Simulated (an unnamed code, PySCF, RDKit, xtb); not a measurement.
# CH10N2OSi2: ranking a sample of isomers, part 2 of 2

Which of a sample of isomers of CH10N2OSi2 is the most stable in the gas at 298.15 K, and what are its properties? The sample is small against all isomers, and the most stable one of this formula need not be in it.

xtb, the unnamed code and PySCF; isolated molecules. Earlier steps stand in the parts before.

## 11. c612a at CCSD(T)/def2-SVP

input.yaml

```yaml
crystal:
  periodic: [false, false, false]
  atoms:
    - symbol: C
      position_ang: [-2.210548, 1.299833, -1.091602]
    - symbol: N
      position_ang: [-2.194176, 0.607994, 0.184949]
    - symbol: N
      position_ang: [-1.559613, -1.206688, 2.147816]
    - symbol: O
      position_ang: [-0.481049, -1.382015, -0.568574]
    - symbol: Si
      position_ang: [-1.797334, -1.059790, 0.441595]
    - symbol: Si
      position_ang: [1.083051, -0.791485, -0.648319]
    - symbol: H
      position_ang: [-3.221006, 1.359616, -1.561522]
    - symbol: H
      position_ang: [-1.549612, 0.770355, -1.806661]
    - symbol: H
      position_ang: [-1.822479, 2.339222, -1.004113]
    - symbol: H
      position_ang: [-2.777353, 1.041396, 0.905287]
    - symbol: H
      position_ang: [-2.788479, -2.122353, 0.068584]
    - symbol: H
      position_ang: [-0.895905, -0.596315, 2.630282]
    - symbol: H
      position_ang: [-1.602831, -2.128722, 2.586566]
    - symbol: H
      position_ang: [1.976158, -1.874446, -1.183513]
    - symbol: H
      position_ang: [1.160859, 0.400214, -1.565982]
    - symbol: H
      position_ang: [1.579187, -0.378608, 0.715838]
basis:
  gaussian:
    orbitals: def2-SVP
correlation:
  method: ccsd_t
  frozen_orbitals: {H: 0, "N": 1, O: 1, Si: 5, C: 1}
```

Command:

```sh
$ dft run input.yaml --threads 4 --pin off --max-ram 7830MiB --events-out events.jsonl --progress --plain --runs-dir runs
```

Output (excerpt; [...] marks lines left out):

```text
Warning: RAYON_NUM_THREADS=4 ignored (pool sized by the plan → 4); use --threads N
Functional definition: HF
  name "HF"
[...]
1410 factors; integrals over basis functions are off by at most 1.2e-3 eV
[...]
mean field -21907.98593228 eV, -805.1036332450 hartree, gradient 2.7e-6 eV, S^2 0.000000; 0 other end points of the search recorded, 0 dependent functions left out
14 core orbitals not correlated: weight in the atoms' cores, before any rotation towards them, 1.000 or more for the frozen orbitals, at most 0.000 for the correlated occupied ones
reference -21907.98593228 eV, -805.1036332450 hartree; 19, 19 occupied and 109, 109 virtual orbitals, 1410 factors
second order -23.54731678 eV of doubles, -0.00000000 eV of singles
cycle   1  -24.60696927 eV  change    -1.1e0 eV  update   1.1e-1
[...]
cycle   8  -25.41426486 eV  change    4.7e-5 eV  update   4.5e-5
perturbative correction -0.64367030 eV, -0.0236544474 hartree
Total energy: -21934.04386744 eV, -806.0612446995 hartree
```

It took 28 s on 4 threads of Arm Neoverse V1, shared host; peak memory 1.1 GiB.

## 12. The ranking

Energies in kcal/mol from c936b; G adds the thermal terms to the CCSD(T)/def2-SVP + MP2/def2-TZVPP - MP2/def2-SVP energy. The columns left of the relaxed level are at the tight-binding geometries.

```
label              SMILES     spin  GFN2-xTB  HF/STO-3G  r2SCAN-D4/def2-SVP  PBE-D3(BJ)/def2-SVP  HF/def2-SVP  MP2/def2-SVP  CCSD(T)/def2-SVP + MP2/def2-TZVPP - MP2/def2-SVP     G  share at equilibrium     T1
c936b  C[Si](N)(N)O[SiH3]  singlet       0.0        0.0                 0.0                  0.0          0.0           0.0                                               0.0   0.0               100.0 %  0.011
c612a  CN[Si@H](N)O[SiH3]  singlet      -7.9       14.5                18.8                 16.2         16.1          17.0                                              20.1  20.9               < 0.1 %  0.011
c951d    CN[SiH2]N[SiH2]O  singlet       6.6       18.6                29.5                 25.4         32.7          28.6                                              33.6  34.9               < 0.1 %  0.011
```

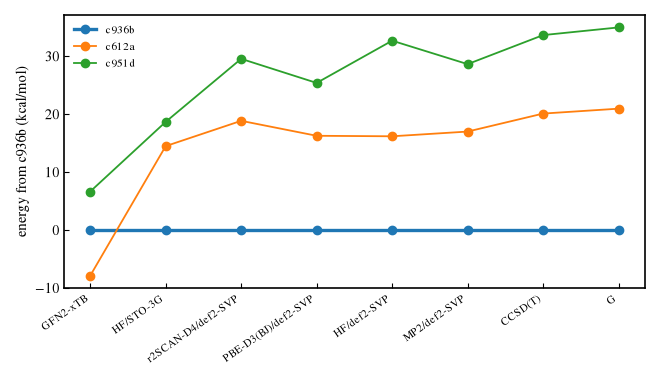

The finalists at each level, measured from c936b.

Lowest found: c936b, `C[Si](N)(N)O[SiH3]`, a singlet. Bond lengths: C1–Si5 1.884 Å, N2–Si5 1.731 Å, N3–Si5 1.731 Å, O4–Si5 1.695 Å, O4–Si6 1.666 Å, C1–H7 1.109 Å, C1–H8 1.111 Å, C1–H9 1.109 Å, N2–H10 1.022 Å, N2–H11 1.023 Å, N3–H12 1.021 Å, N3–H13 1.022 Å, Si6–H14 1.510 Å, Si6–H15 1.508 Å, Si6–H16 1.502 Å. Some angles: C1–Si5–N2 106.8°, C1–Si5–N3 118.9°, C1–Si5–O4 107.0°, N2–Si5–N3 106.3°, N2–Si5–O4 116.4°, N3–Si5–O4 102.0°, Si5–O4–Si6 137.1°, Si5–C1–H7 111.5°, Si5–C1–H8 111.6°, Si5–C1–H9 110.5°.

```xyz
16

C    -0.0367    1.6804    0.5650
N     1.9298   -0.3467    1.2396
N    -0.6569   -1.0419    1.9454
O    -0.1909   -0.9134   -0.6738
Si    0.2714   -0.1659    0.7760
Si    0.0566   -0.6721   -2.3033
H     0.1446    2.2334    1.5087
H     0.6229    2.1184   -0.2143
H    -1.0843    1.8666    0.2529
H     2.6453    0.2664    0.8440
H     2.2987   -1.2869    1.4007
H    -0.5934   -0.7906    2.9332
H    -1.5983   -1.3498    1.6956
H     1.5052   -0.3631   -2.5967
H    -0.7771    0.4729   -2.8219
H    -0.3309   -1.9221   -3.0412
```

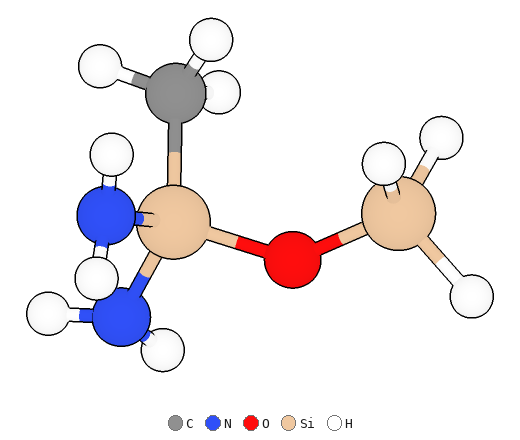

The lowest structure found, seen from a chosen angle (carbon grey, nitrogen blue, oxygen red, silicon light orange, hydrogen white).

## 13. Density, orbitals and dipole (PBE0/def2-SVPD)

input.yaml

```yaml
crystal:
  periodic: [false, false, false]
  atoms:
    - {symbol: C, position_ang: [-0.036667, 1.680374, 0.564955]}
    - {symbol: "N", position_ang: [1.929811, -0.346664, 1.239572]}
    - {symbol: N, position_ang: [-0.656852, -1.041873, 1.945367]}
    - {symbol: O, position_ang: [-0.190851, -0.913392, -0.673792]}
    - {symbol: Si, position_ang: [0.271424, -0.165862, 0.775993]}
    - {symbol: Si, position_ang: [0.056578, -0.672100, -2.303333]}
    - {symbol: H, position_ang: [0.144566, 2.233408, 1.508697]}
    - {symbol: H, position_ang: [0.622912, 2.118439, -0.214258]}
    - {symbol: H, position_ang: [-1.084316, 1.866634, 0.252901]}
    - {symbol: H, position_ang: [2.645262, 0.266421, 0.843969]}
    - {symbol: H, position_ang: [2.298704, -1.286945, 1.400696]}
    - {symbol: H, position_ang: [-0.593405, -0.790588, 2.933166]}
    - {symbol: H, position_ang: [-1.598305, -1.349750, 1.695622]}
    - {symbol: H, position_ang: [1.505158, -0.363111, -2.596652]}
    - {symbol: H, position_ang: [-0.777132, 0.472911, -2.821948]}
    - {symbol: H, position_ang: [-0.330916, -1.922107, -3.041190]}
basis:
  gaussian: {orbitals: def2-SVPD}
hamiltonian: {xc: pbe0}
magnetization: {spin_polarized: false, initial_magnetization: 0}
output: {forces: true, orbitals: {seedname: orbitals}}
```

Command:

```sh
$ dft run input.yaml --threads 4 --pin off --max-ram 7830MiB --events-out events.jsonl --progress --plain --runs-dir runs
```

Output (excerpt; [...] marks lines left out):

```text
Warning: RAYON_NUM_THREADS=4 ignored (pool sized by the plan → 4); use --threads N
Functional definition: PBE0
  name "PBE0"
[...]
1834 factors; their error is unknown
[...]
mean field -21963.99336350 eV, -807.1618683791 hartree, gradient 5.1e-5 eV, S^2 0.000000; 0 other end points of the search recorded, 0 dependent functions left out
[...]
reference -21963.99340676 eV, -807.1618699690 hartree; 33, 33 occupied and 178, 178 virtual orbitals, 1834 factors
[...]
Atom 11 at    -0.593405    -0.790588     2.933166 Å, force    -0.031506    -0.163603    -0.442992 eV/Å
Atom 12 at    -1.598305    -1.349750     1.695622 Å, force     0.425685     0.117833     0.143909 eV/Å
Atom 13 at     1.505158    -0.363111    -2.596652 Å, force    -0.222222    -0.041843     0.089327 eV/Å
Atom 14 at    -0.777132     0.472911    -2.821948 Å, force     0.111578    -0.165263     0.128985 eV/Å
Atom 15 at    -0.330916    -1.922107    -3.041190 Å, force     0.044895     0.161453     0.139715 eV/Å
Dipole moment:     0.066803     0.161711     0.147972 e Å
```

Wall time 6.9 s (4 threads of Arm Neoverse V1, shared host); peak memory 0.71 GiB.

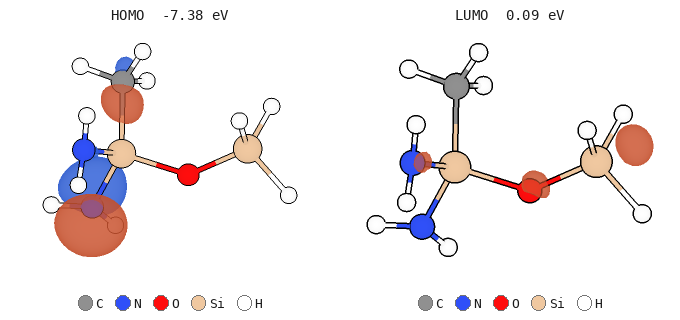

Frontier orbitals of this run, surfaces at ±0.2 Å^-3/2.

## 14. Electronic excitations (TD-PBE0/def2-SVPD)

An in-house driver calls PySCF's response routines at TD-PBE0/def2-SVPD; it has no typed input.

Output:

```text
coarse grid: 13744 points
cycle   1  E = -806.9097486267  dE =  2.549e-01  |g| = 8.673e-01  |ddm| = 5.051e+00
cycle   2  E = -806.6587242207  dE =  2.510e-01  |g| = 1.401e+00  |ddm| = 3.163e+00
cycle   3  E = -807.0589079218  dE = -4.002e-01  |g| = 1.683e-01  |ddm| = 1.956e+00
cycle   4  E = -807.0644642131  dE = -5.556e-03  |g| = 5.418e-02  |ddm| = 2.778e-01
cycle   5  E = -807.0650717062  dE = -6.075e-04  |g| = 1.351e-02  |ddm| = 9.941e-02
cycle   6  E = -807.0651139955  dE = -4.229e-05  |g| = 2.931e-03  |ddm| = 1.889e-02
cycle   7  E = -807.0651161305  dE = -2.135e-06  |g| = 5.593e-04  |ddm| = 5.540e-03
final grid: 121976 points
cycle   8  E = -807.1619512388  dE = -1.565e-05  |g| = 1.014e-02  |ddm| = 9.087e-02
cycle   9  E = -807.1619232688  dE =  2.797e-05  |g| = 1.554e-02  |ddm| = 3.053e-02
cycle  10  E = -807.1619730165  dE = -4.975e-05  |g| = 1.473e-03  |ddm| = 1.826e-02
cycle  11  E = -807.1619734879  dE = -4.714e-07  |g| = 1.182e-04  |ddm| = 1.757e-03
cycle  12  E = -807.1619734895  dE = -1.565e-09  |g| = 9.090e-05  |ddm| = 4.731e-04
cycle  13  E = -807.1619734914  dE = -1.876e-09  |g| = 1.553e-05  |ddm| = 1.270e-04
cycle  14  E = -807.1619734914  dE = -7.526e-11  |g| = 2.435e-06  |ddm| = 2.928e-05
converged SCF energy = -807.1619734914

Static polarisability (au): isotropic 84.890, principal 80.321 83.348 91.002

Singlet excitations
state   eV       nm        f      main configurations
  1   6.3775    194.4   0.04621   H->L 0.92
  2   6.5204    190.1   0.04809   H-1->L 0.93
  3   7.1829    172.6   0.00133   H-2->L 0.54, H->L+2 0.19, H->L+1 0.09
  4   7.2258    171.6   0.02222   H->L+1 0.31, H->L+2 0.22, H-1->L+1 0.18
  5   7.3277    169.2   0.00742   H-1->L+1 0.35, H->L+1 0.29, H-2->L 0.14
  6   7.3791    168.0   0.00421   H->L+2 0.36, H->L+1 0.24, H-2->L 0.10
  7   7.6482    162.1   0.01406   H-3->L 0.49, H-1->L+2 0.27, H-1->L+1 0.14
  8   7.7679    159.6   0.00610   H-1->L+2 0.49, H-3->L 0.23, H-1->L+3 0.19

Triplet excitations (Tamm-Dancoff, eV): 6.1168 6.2492 6.8649
```

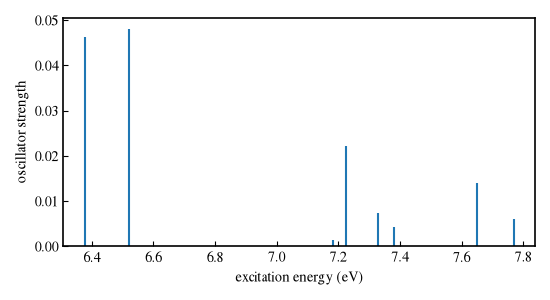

Vertical excitations as sticks.

The roots found:

```
excited state  energy (eV)  strength
            1        6.378    0.0462
            2        6.520    0.0481
            3        7.183    0.0013
            4        7.226    0.0222
            5        7.328    0.0074
            6        7.379    0.0042
            7        7.648    0.0141
            8        7.768    0.0061
```

## 15. NMR shieldings (GIAO PBE0/pcSseg-1)

An in-house driver calls PySCF's response routines at GIAO PBE0/pcSseg-1; it has no typed input.

Output:

```text
coarse grid: 13744 points
cycle   1  E = -807.2450716784  dE =  2.998e-01  |g| = 9.157e-01  |ddm| = 3.507e+00
cycle   2  E = -807.0109417764  dE =  2.341e-01  |g| = 1.424e+00  |ddm| = 1.759e+00
cycle   3  E = -807.4008234211  dE = -3.899e-01  |g| = 1.809e-01  |ddm| = 1.261e+00
cycle   4  E = -807.4068962001  dE = -6.073e-03  |g| = 5.132e-02  |ddm| = 1.568e-01
cycle   5  E = -807.4074045348  dE = -5.083e-04  |g| = 1.232e-02  |ddm| = 4.165e-02
cycle   6  E = -807.4074345918  dE = -3.006e-05  |g| = 3.701e-03  |ddm| = 1.160e-02
cycle   7  E = -807.4074378122  dE = -3.220e-06  |g| = 4.805e-04  |ddm| = 3.124e-03
final grid: 121976 points
cycle   8  E = -807.4442526223  dE = -1.258e-05  |g| = 1.101e-02  |ddm| = 1.717e-02
cycle   9  E = -807.4442229241  dE =  2.970e-05  |g| = 1.670e-02  |ddm| = 1.818e-02
cycle  10  E = -807.4442760928  dE = -5.317e-05  |g| = 1.574e-03  |ddm| = 1.142e-02
cycle  11  E = -807.4442765829  dE = -4.901e-07  |g| = 1.736e-04  |ddm| = 1.195e-03
cycle  12  E = -807.4442765871  dE = -4.208e-09  |g| = 7.403e-05  |ddm| = 1.797e-04
cycle  13  E = -807.4442765881  dE = -9.929e-10  |g| = 2.558e-05  |ddm| = 7.052e-05
converged SCF energy = -807.4442765881

GIAO shielding tensors (ppm)
atom      isotropic    diamagn.    paramagn.     s11        s22        s33       span
  0 C      183.350     258.636     -75.287    178.452    181.017    190.579     12.127
  1 N      228.897     320.549     -91.652    200.645    219.787    266.258     65.613
  2 N      239.039     318.878     -79.839    200.513    251.459    265.144     64.631
  3 O      276.888     402.661    -125.773    222.849    290.661    317.155     94.305
  4 Si     373.358     880.364    -507.006    346.789    370.679    402.606     55.817
  5 Si     395.116     878.882    -483.766    348.202    363.936    473.209    125.007
  6 H       30.936      30.473       0.463     26.836     28.294     37.678     10.843
  7 H       30.981      33.157      -2.175     27.259     28.976     36.709      9.450
  8 H       30.994      32.767      -1.773     27.242     28.526     37.214      9.972
  9 H       30.358      31.937      -1.580     23.951     26.941     40.180     16.229
 10 H       30.255      30.330      -0.075     23.772     25.704     41.290     17.519
 11 H       30.739      29.697       1.042     23.612     26.535     42.070     18.457
 12 H       30.569      31.463      -0.894     23.331     27.125     41.252     17.921
 13 H       26.138      29.340      -3.201     22.850     24.743     30.822      7.972
 14 H       26.199      29.501      -3.301     22.697     24.893     31.008      8.311
 15 H       26.224      28.113      -1.889     22.843     24.221     31.609      8.767
```

Isotropic shieldings, averaged over atoms that the bond graph makes equivalent (absolute, not shifts):

```
             atoms  shielding (ppm)
                C1            183.3
            N2, N3            234.0
                O4            276.9
               Si5            373.4
               Si6            395.1
        H7, H8, H9            30.97
H10, H11, H12, H13            30.48
     H14, H15, H16            26.19
```

## 16. The cation at the same geometry (PBE0/def2-SVPD)

Changes to input.yaml since step 13:

```diff
@@ -4,4 +4,4 @@
     - {symbol: C, position_ang: [-0.036667, 1.680374, 0.564955]}
-    - {symbol: "N", position_ang: [1.929811, -0.346664, 1.239572]}
-    - {symbol: N, position_ang: [-0.656852, -1.041873, 1.945367]}
+    - {symbol: N, position_ang: [1.929811, -0.346664, 1.239572]}
+    - {symbol: "N", position_ang: [-0.656852, -1.041873, 1.945367]}
     - {symbol: O, position_ang: [-0.190851, -0.913392, -0.673792]}
@@ -21,4 +21,4 @@
   gaussian: {orbitals: def2-SVPD}
-hamiltonian: {xc: pbe0}
-magnetization: {spin_polarized: false, initial_magnetization: 0}
-output: {forces: true, orbitals: {seedname: orbitals}}
+hamiltonian: {xc: {name: PBE0}}
+total_charge: 1
+magnetization: {spin_polarized: true, initial_magnetization: 1}
```

Command:

```sh
$ dft run input.yaml --threads 4 --pin off --max-ram 7830MiB --events-out events.jsonl --progress --plain --runs-dir runs
```

Output (excerpt; [...] marks lines left out):

```text
Warning: RAYON_NUM_THREADS=4 ignored (pool sized by the plan → 4); use --threads N
[... 2 set-up lines as earlier in the session ...]
[...]
1834 factors; their error is unknown
[...]
mean field -21954.64713538 eV, -806.8184008310 hartree, gradient 7.6e-6 eV, S^2 0.758241; 15 other end points of the search recorded, 0 dependent functions left out
reference -21954.64717903 eV, -806.8184024351 hartree; 33, 32 occupied and 178, 179 virtual orbitals, 1834 factors
Total energy: -21954.64717903 eV, -806.8184024351 hartree
```

Wall time 45 s (4 threads of Arm Neoverse V1, shared host); peak memory 0.96 GiB.

Difference from the parent: 9.35 eV.

## 17. The anion at the same geometry (PBE0/def2-SVPD)

Changes to input.yaml since step 16:

```diff
@@ -4,4 +4,4 @@
     - {symbol: C, position_ang: [-0.036667, 1.680374, 0.564955]}
-    - {symbol: N, position_ang: [1.929811, -0.346664, 1.239572]}
-    - {symbol: "N", position_ang: [-0.656852, -1.041873, 1.945367]}
+    - {symbol: "N", position_ang: [1.929811, -0.346664, 1.239572]}
+    - {symbol: N, position_ang: [-0.656852, -1.041873, 1.945367]}
     - {symbol: O, position_ang: [-0.190851, -0.913392, -0.673792]}
@@ -21,4 +21,5 @@
   gaussian: {orbitals: def2-SVPD}
-hamiltonian: {xc: {name: PBE0}}
-total_charge: 1
 magnetization: {spin_polarized: true, initial_magnetization: 1}
+total_charge: -1
+hamiltonian: {xc: pbe0}
+scf: {lower_state_search: "off"}
```

Command:

```sh
$ dft run input.yaml --threads 4 --pin off --max-ram 7830MiB --events-out events.jsonl --progress --plain --runs-dir runs
```

Output (excerpt; [...] marks lines left out):

```text
Warning: RAYON_NUM_THREADS=4 ignored (pool sized by the plan → 4); use --threads N
[... 2 set-up lines as earlier in the session ...]
[...]
1834 factors; their error is unknown
[...]
mean field -21962.74993204 eV, -807.1161731161 hartree, gradient 5.7e-6 eV, S^2 0.750706; 0 other end points of the search recorded, 0 dependent functions left out
reference -21962.74998246 eV, -807.1161749688 hartree; 34, 33 occupied and 177, 178 virtual orbitals, 1834 factors
Total energy: -21962.74998246 eV, -807.1161749688 hartree
Checks for a lower state left out: stability, starts, cluster_reference, orbital_swaps, neighbouring_geometries, increment
```

It took 8.7 s on 4 threads of Arm Neoverse V1, shared host; peak memory 0.8 GiB.

Parent less the species with the added electron: -1.24 eV. The extra electron isn't bound at this geometry, so the number measures the basis, not the molecule.

## 18. The triplet at the same geometry (PBE0/def2-SVPD)

input.yaml

```yaml
crystal:
  periodic: [false, false, false]
  atoms:
    - symbol: C
      position_ang: [-0.036667, 1.680374, 0.564955]
    - symbol: N
      position_ang: [1.929811, -0.346664, 1.239572]
    - symbol: N
      position_ang: [-0.656852, -1.041873, 1.945367]
    - symbol: O
      position_ang: [-0.190851, -0.913392, -0.673792]
    - symbol: Si
      position_ang: [0.271424, -0.165862, 0.775993]
    - symbol: Si
      position_ang: [0.056578, -0.672100, -2.303333]
    - symbol: H
      position_ang: [0.144566, 2.233408, 1.508697]
    - symbol: H
      position_ang: [0.622912, 2.118439, -0.214258]
    - symbol: H
      position_ang: [-1.084316, 1.866634, 0.252901]
    - symbol: H
      position_ang: [2.645262, 0.266421, 0.843969]
    - symbol: H
      position_ang: [2.298704, -1.286945, 1.400696]
    - symbol: H
      position_ang: [-0.593405, -0.790588, 2.933166]
    - symbol: H
      position_ang: [-1.598305, -1.349750, 1.695622]
    - symbol: H
      position_ang: [1.505158, -0.363111, -2.596652]
    - symbol: H
      position_ang: [-0.777132, 0.472911, -2.821948]
    - symbol: H
      position_ang: [-0.330916, -1.922107, -3.041190]
basis:
  gaussian:
    orbitals: def2-SVPD
magnetization:
  spin_polarized: true
  initial_magnetization: 2
hamiltonian:
  xc: {name: PBE0}
```

Command:

```sh
$ dft run input.yaml --threads 4 --pin off --max-ram 7830MiB --events-out events.jsonl --progress --plain --runs-dir runs
```

Output (excerpt; [...] marks lines left out):

```text
Warning: RAYON_NUM_THREADS=4 ignored (pool sized by the plan → 4); use --threads N
[... 2 set-up lines as earlier in the session ...]
[...]
1834 factors; their error is unknown
[...]
mean field -21957.82004427 eV, -806.9350030819 hartree, gradient 1.8e-5 eV, S^2 2.004691; 3 other end points of the search recorded, 0 dependent functions left out
reference -21957.82009898 eV, -806.9350050924 hartree; 34, 32 occupied and 177, 179 virtual orbitals, 1834 factors
Total energy: -21957.82009898 eV, -806.9350050924 hartree
```

Wall time 18 s (4 threads of Arm Neoverse V1, shared host); peak memory 0.92 GiB.

It lies 6.17 eV above the singlet.

## 19. Summary of results

The summary covers parts 1 to 2.

| quantity | value |
| --- | --- |
| lowest structure found | C[Si](N)(N)O[SiH3], singlet |
| next finalist | CN[Si@H](N)O[SiH3], singlet, 20.9 kcal/mol higher in G |
| share at equilibrium, among the finalists | 100.0 % |
| funnel | 42 starts, 41 minima at GFN2-xTB, 14 screening runs, 3 relaxed, 3 ranked |
| dipole moment (PBE0/def2-SVPD) | 1.10 D |
| HOMO energy (PBE0/def2-SVPD) | -7.38 eV |
| LUMO energy (PBE0/def2-SVPD) | 0.09 eV |
| HOMO–LUMO gap (PBE0/def2-SVPD) | 7.47 eV |
| lowest excitation (TD-PBE0/def2-SVPD) | 6.38 eV (f = 0.046) |
| strongest of the states computed, same level | 6.52 eV (f = 0.048) |
| lowest triplet excitation, same level, Tamm-Dancoff | 6.12 eV |
| vertical ionisation energy | 9.35 eV |
| vertical electron affinity | -1.24 eV (unbound: the value depends on the basis) |
| vertical triplet less singlet | +6.17 eV |

What this shows: `C[Si](N)(N)O[SiH3]` comes out lowest. The margin of 20.9 kcal/mol over the next finalist is beyond the usual error of the last level; it says nothing of structures that weren't ranked. HF/STO-3G, r2SCAN-D4/def2-SVP, PBE-D3(BJ)/def2-SVP, HF/def2-SVP and MP2/def2-SVP already put its bonding pattern lowest among the structures in one piece; GFN2-xTB favours the singlet CN[Si@H](N)O[SiH3]. 10 minima inside the window were never screened. The search is not exhaustive (a finite list of starts, one conformer a finalist), so a lower isomer can't be ruled out. Only 11 drawn patterns were tried, so whole families of isomers are missing, and the result ranks this sample alone. The lowest isomer need not be the one that is made and kept in a bottle, which depends on barriers.
